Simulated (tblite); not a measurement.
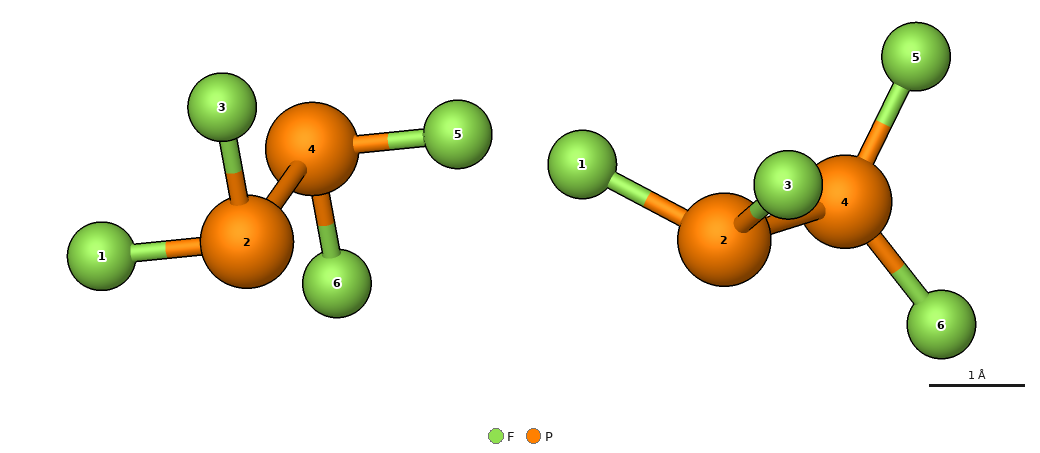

Two geometries of P2F4, drawn at one scale. One is the start of a relaxation, the other its converged end. A ball-and-stick model, seen from a free direction.

Level of theory: GFN2-xTB geometry optimisation, gas phase (tblite). 

### Which geometry has the lower energy?

The left one is the relaxed one. F5 moves most after the best rigid fit: 1.18 Å. By element the largest moves are F 1.18 Å, P 0.57 Å. Among the contacts that change: P2–F3 1.731 → 1.620 Å, P2–P4 2.173 → 2.264 Å, F1–P2 1.710 → 1.619 Å, P4–F5 1.699 → 1.619 Å. Bond angles that change, for instance: P2–P4–F5 115.3° → 93.6°, P2–P4–F6 114.6° → 93.5°, F5–P4–F6 114.8° → 94.2°. The energy falls by 61.0 kcal/mol in 57 geometry steps. The run took 0.18 s on 1 thread of Arm Neoverse V2, with other jobs on the host.
